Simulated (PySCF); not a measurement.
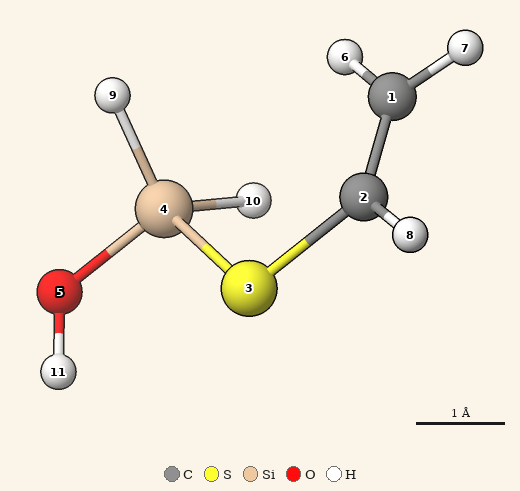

*The input geometry (ball-and-stick view, seen at a tilt; atoms are numbered from 1 in the order of the input).*

**C$_{2}$H$_{6}$OSSi: geometry relaxation**

The run: geometry relaxation of C$_{2}$H$_{6}$OSSi, SMILES C=CS[SiH2]O. Method and program: PBE0-D3(BJ)/def2-SVP geometry optimisation, gas phase (PySCF 2.14.0).

**Input file**
```
{"job": {"xc": "PBE0", "basis": "def2-SVP", "d3": "d3bj", "grid": 1, "shake": 0.01, "kind": "geom"}, "charge": 0, "multiplicity": 1}
C     -1.933240    -0.238370     0.266500
C     -1.452330     0.075440    -0.924760
S      0.208290     0.369510    -1.337210
Si     1.377170     0.041330     0.489880
O      2.887130     0.314100     0.112740
H     -1.353780    -0.304680     1.145030
H     -3.003210    -0.369050     0.377990
H     -2.054020     0.181540    -1.804230
H      1.000010     1.041270     1.510090
H      1.133930    -1.350510     0.898560
H      3.228150     0.213580    -0.750250
```

The first line tells a small driver script what to run in PySCF; the rest is the geometry in Å.

Hardware: 1 CPU thread, shared host.

Launch command:
```bash
OMP_NUM_THREADS=1 python <driver script> task.json out
```

**Log**
```
step   0  E = -841.98909365  max force = 0.053874
step   1  E = -841.99762895  max force = 0.006772
step   2  E = -841.99793344  max force = 0.005758
step   3  E = -841.99847434  max force = 0.004262
step   4  E = -841.99869207  max force = 0.002165
step   5  E = -841.99896388  max force = 0.003971
step   6  E = -841.99915165  max force = 0.003881
step   7  E = -841.99924687  max force = 0.001537
step   8  E = -841.99927096  max force = 0.000689
step   9  E = -841.99927628  max force = 0.000482
step  10  E = -841.99927934  max force = 0.000185
optimisation converged
```

**Trajectory as extended XYZ (Å, eV, eV/Å), 11 frames, from step=0 to step=10**
```
11
Properties=species:S:1:pos:R:3:forces:R:3 step=0 energy=-22911.69025
C    -1.9332   -0.2384    0.2665   -1.3467   0.1231  -0.5883
C    -1.4523    0.0754   -0.9248    0.9184  -0.0494   0.2524
S     0.2083    0.3695   -1.3372    0.9514   0.2199  -0.1168
Si    1.3772    0.0413    0.4899   -2.7703  -0.0915  -0.0569
O     2.8871    0.3141    0.1127    2.0831   0.6901   0.6353
H    -1.3538   -0.3047    1.1450    0.8887  -0.1681   1.2035
H    -3.0032   -0.3690    0.3780   -0.3403  -0.1231   0.0891
H    -2.0540    0.1815   -1.8042   -0.7502   0.0101  -0.5802
H     1.0000    1.0413    1.5101   -0.1438  -0.0459   0.2721
H     1.1339   -1.3505    0.8986   -0.1167  -0.3243   0.2986
H     3.2281    0.2136   -0.7502    0.6265  -0.2410  -1.4088
11
Properties=species:S:1:pos:R:3:forces:R:3 step=1 energy=-22911.92251
C    -1.9512   -0.0835    0.3131    0.3006   0.0067   0.3444
C    -1.4195    0.2410   -0.8668   -0.1610   0.0658  -0.3482
S     0.2483    0.6051   -1.3019   -0.0687  -0.0326   0.1026
Si    1.3551   -0.0820    0.4152    0.3446   0.1033  -0.0037
O     2.9566    0.1569    0.0283   -0.0815  -0.0194  -0.0517
H    -1.3613   -0.1614    1.2382   -0.1201  -0.0085  -0.1693
H    -3.0223   -0.2658    0.4006   -0.0801  -0.0284  -0.0296
H    -2.0706    0.3347   -1.7475    0.0611  -0.0362   0.1000
H     1.0795    0.7208    1.6380    0.0365   0.0584  -0.0480
H     1.0076   -1.4987    0.7287   -0.0173  -0.0498  -0.1398
H     3.2769    0.0111   -0.8711   -0.2140  -0.0595   0.2433
11
Properties=species:S:1:pos:R:3:forces:R:3 step=2 energy=-22911.93080
C    -1.8853   -0.0982    0.3081   -0.2961  -0.0508  -0.0278
C    -1.4311    0.2607   -0.8959    0.2434  -0.0507   0.2123
S     0.2372    0.6509   -1.3017    0.0344   0.1033  -0.1875
Si    1.3252   -0.0500    0.4236    0.1095  -0.0337  -0.0001
O     2.9324    0.1278    0.0553   -0.0342   0.0939   0.0708
H    -1.2578   -0.1823    1.2008   -0.0250   0.0309  -0.0561
H    -2.9462   -0.3238    0.4376   -0.0239  -0.0140   0.0252
H    -2.1014    0.3463   -1.7587    0.0233  -0.0086   0.0524
H     1.0642    0.7697    1.6373    0.0356   0.0218  -0.0207
H     0.9313   -1.4622    0.7069   -0.0167  -0.0096  -0.0618
H     3.2308   -0.0607   -0.8386   -0.0502  -0.0826  -0.0065
11
Properties=species:S:1:pos:R:3:forces:R:3 step=3 energy=-22911.94551
C    -1.9306   -0.1220    0.3094   -0.1287   0.0018  -0.1860
C    -1.4170    0.2685   -0.8627    0.0738  -0.1156   0.1391
S     0.2426    0.7004   -1.2721   -0.0522   0.0902   0.0170
Si    1.3628   -0.0123    0.4294   -0.1703  -0.1142   0.0572
O     2.9621    0.1118    0.0338    0.0646   0.1829   0.1491
H    -1.3571   -0.2148    1.2305    0.1204   0.0116   0.1093
H    -2.9938   -0.3753    0.3712    0.0640   0.0406  -0.0042
H    -2.0658    0.3456   -1.7380   -0.0545   0.0208  -0.0899
H     1.1518    0.8236    1.6404    0.0145  -0.0170   0.0085
H     0.9340   -1.4194    0.6921   -0.0273   0.0263   0.0190
H     3.2099   -0.1279   -0.8591    0.0957  -0.1273  -0.2191
11
Properties=species:S:1:pos:R:3:forces:R:3 step=4 energy=-22911.95144
C    -1.9265   -0.1294    0.3077    0.0498   0.0318  -0.0267
C    -1.4156    0.2633   -0.8634   -0.0354  -0.0378  -0.0327
S     0.2361    0.7270   -1.2639   -0.0167   0.0475   0.0363
Si    1.3558   -0.0079    0.4296   -0.0894  -0.0656   0.0109
O     2.9567    0.1150    0.0303    0.0552   0.1113   0.0063
H    -1.3342   -0.2002    1.2225   -0.0110  -0.0128   0.0652
H    -2.9857   -0.3898    0.3807    0.0301   0.0056  -0.0050
H    -2.0643    0.3367   -1.7419   -0.0149  -0.0022  -0.0327
H     1.1547    0.8210    1.6467    0.0189  -0.0133   0.0134
H     0.9150   -1.4118    0.6864   -0.0166   0.0122   0.0043
H     3.2071   -0.1459   -0.8598    0.0301  -0.0768  -0.0392
11
Properties=species:S:1:pos:R:3:forces:R:3 step=5 energy=-22911.95884
C    -1.9186   -0.1401    0.3095    0.0714   0.0385   0.1390
C    -1.4121    0.2589   -0.8598   -0.0598   0.0683  -0.1363
S     0.2181    0.8096   -1.2287    0.0758  -0.0051   0.0438
Si    1.3524    0.0100    0.4285    0.0169   0.0282  -0.0537
O     2.9527    0.1212    0.0068    0.0140  -0.0351  -0.1897
H    -1.3462   -0.1615    1.2447   -0.0531  -0.0057  -0.1028
H    -2.9644   -0.4432    0.3668   -0.0704  -0.0525   0.0163
H    -2.0513    0.2999   -1.7515    0.0366  -0.0457   0.0768
H     1.1958    0.8149    1.6674    0.0197  -0.0093   0.0186
H     0.8786   -1.3862    0.6612    0.0001  -0.0121  -0.0162
H     3.1940   -0.2053   -0.8700   -0.0511   0.0304   0.2042
11
Properties=species:S:1:pos:R:3:forces:R:3 step=6 energy=-22911.96394
C    -1.9219   -0.1434    0.3115    0.1052   0.0577   0.1275
C    -1.4098    0.2650   -0.8522   -0.0989   0.0473  -0.1378
S     0.1943    0.9171   -1.1705    0.0808  -0.0165   0.0347
Si    1.3531    0.0357    0.4284    0.0465   0.0718  -0.0566
O     2.9475    0.1210   -0.0276   -0.0339  -0.1218  -0.1860
H    -1.3665   -0.0907    1.2556   -0.0850  -0.0322  -0.0687
H    -2.9413   -0.5299    0.3538   -0.0438  -0.0344   0.0115
H    -2.0211    0.2415   -1.7638    0.0401  -0.0373   0.0704
H     1.2646    0.8020    1.6977    0.0029  -0.0086   0.0162
H     0.8370   -1.3517    0.6183    0.0152  -0.0193  -0.0110
H     3.1633   -0.2884   -0.8765   -0.0291   0.0933   0.1996
11
Properties=species:S:1:pos:R:3:forces:R:3 step=7 energy=-22911.96653
C    -1.9334   -0.1261    0.3171    0.0276   0.0184   0.0385
C    -1.4109    0.2649   -0.8488   -0.0321   0.0109  -0.0267
S     0.1878    0.9446   -1.1483    0.0370   0.0016   0.0047
Si    1.3577    0.0348    0.4242    0.0444   0.0366  -0.0295
O     2.9495    0.1264   -0.0395   -0.0548  -0.0685  -0.0655
H    -1.4018   -0.0384    1.2701   -0.0205  -0.0098  -0.0295
H    -2.9421   -0.5439    0.3498   -0.0143  -0.0095   0.0027
H    -2.0024    0.1965   -1.7692    0.0151  -0.0153   0.0271
H     1.2835    0.7716    1.7122   -0.0023  -0.0030   0.0028
H     0.8439   -1.3574    0.5861    0.0048  -0.0101  -0.0037
H     3.1673   -0.2948   -0.8791   -0.0049   0.0487   0.0790
11
Properties=species:S:1:pos:R:3:forces:R:3 step=8 energy=-22911.96719
C    -1.9340   -0.1132    0.3214   -0.0103  -0.0047  -0.0137
C    -1.4103    0.2651   -0.8485    0.0053  -0.0101   0.0216
S     0.1893    0.9450   -1.1502   -0.0004   0.0122  -0.0088
Si    1.3551    0.0291    0.4194    0.0256  -0.0066  -0.0058
O     2.9475    0.1257   -0.0355   -0.0354  -0.0019   0.0241
H    -1.4062   -0.0133    1.2738    0.0066   0.0062   0.0093
H    -2.9403   -0.5386    0.3567    0.0060   0.0055  -0.0021
H    -1.9970    0.1762   -1.7688   -0.0061   0.0003  -0.0077
H     1.2732    0.7540    1.7140   -0.0006   0.0003  -0.0012
H     0.8467   -1.3672    0.5677   -0.0019   0.0018   0.0003
H     3.1750   -0.2846   -0.8754    0.0111  -0.0029  -0.0161
11
Properties=species:S:1:pos:R:3:forces:R:3 step=9 energy=-22911.96734
C    -1.9340   -0.1057    0.3242   -0.0097  -0.0037  -0.0104
C    -1.4092    0.2639   -0.8480    0.0071  -0.0054   0.0144
S     0.1896    0.9467   -1.1506   -0.0075   0.0094  -0.0071
Si    1.3535    0.0241    0.4161    0.0117  -0.0105   0.0023
O     2.9465    0.1249   -0.0330   -0.0140   0.0040   0.0248
H    -1.4093    0.0062    1.2770    0.0090   0.0042   0.0074
H    -2.9386   -0.5348    0.3610    0.0037   0.0051  -0.0019
H    -1.9937    0.1646   -1.7687   -0.0045  -0.0002  -0.0072
H     1.2678    0.7413    1.7147   -0.0006   0.0016  -0.0011
H     0.8461   -1.3735    0.5557   -0.0026   0.0024   0.0000
H     3.1804   -0.2796   -0.8737    0.0073  -0.0068  -0.0212
11
Properties=species:S:1:pos:R:3:forces:R:3 step=10 energy=-22911.96742
C    -1.9326   -0.0975    0.3268   -0.0023   0.0000  -0.0016
C    -1.4077    0.2638   -0.8478    0.0036  -0.0007   0.0008
S     0.1904    0.9481   -1.1522   -0.0057   0.0020  -0.0013
Si    1.3512    0.0181    0.4129   -0.0056  -0.0057   0.0046
O     2.9453    0.1208   -0.0293    0.0095   0.0014   0.0082
H    -1.4082    0.0243    1.2789    0.0023   0.0016   0.0018
H    -2.9363   -0.5282    0.3666    0.0008   0.0017  -0.0004
H    -1.9912    0.1557   -1.7684   -0.0012   0.0011  -0.0019
H     1.2612    0.7292    1.7147    0.0005   0.0010  -0.0011
H     0.8422   -1.3796    0.5443   -0.0013   0.0008   0.0000
H     3.1848   -0.2767   -0.8720   -0.0005  -0.0032  -0.0091
```

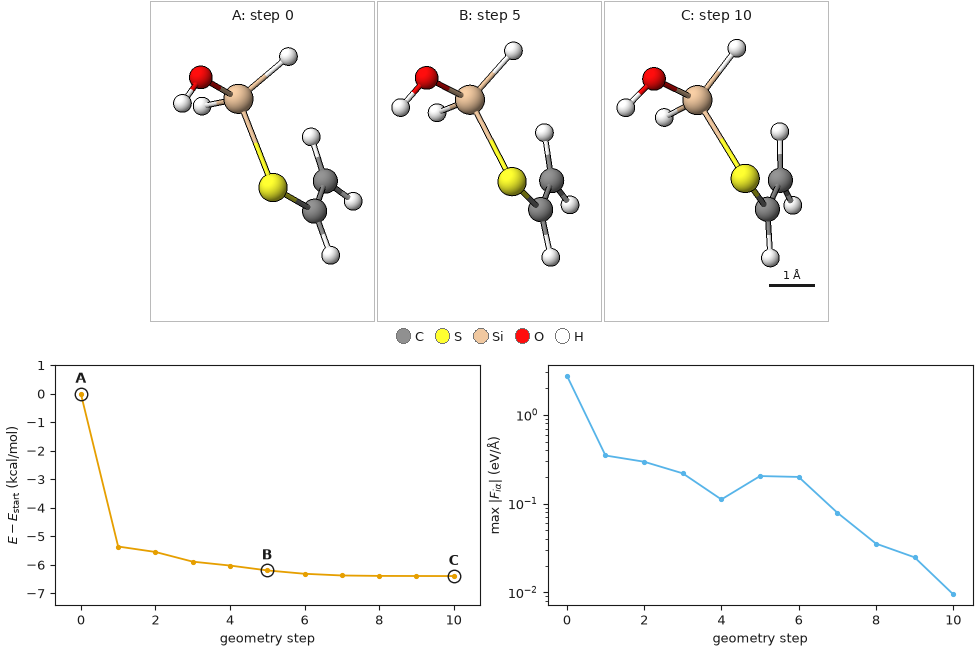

*Frames of the relaxation (ball-and-stick view, seen at a tilt) above the curves, on which the letters mark them (steps are counted from 0).*

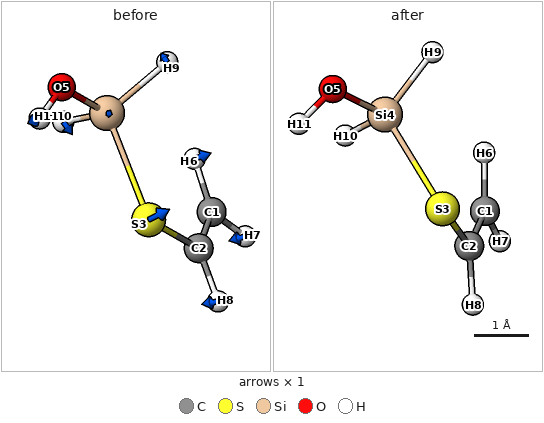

*Before (left) and after (right) the relaxation, at one scale (ball-and-stick view, seen at a tilt). The blue arrows give the displacements, at true length.*

The atom that moves furthest after the best rigid fit is S3 (0.50 Å). Largest moves by element: S 0.50 Å, H 0.36 Å, Si 0.13 Å, O 0.08 Å, C 0.06 Å. Among the contacts that change: Si4–O5 1.580 → 1.657 Å, C1–H6 1.055 → 1.094 Å, S3–Si4 2.194 → 2.159 Å, C2–S3 1.736 → 1.765 Å. Among the angles that change: Si4–O5–H11 123.5° → 116.6°, C2–S3–Si4 106.6° → 101.2°, C1–C2–H8 124.0° → 120.2°. After 10 geometry steps the energy has fallen by 6.39 kcal/mol. The largest force component goes from 2.8 to 0.0095 eV/Å. (Atoms are counted from 1 in the order of the input.)

**Summary**

- outcome: converged
- total energy: −841.999279 hartree
- dipole moment: 1.61 D
- point group: C1
- wall time: 46 s
- peak memory: 0.45 GiB

Hardware used: one thread of Arm Neoverse V1. The machine was shared with other jobs.
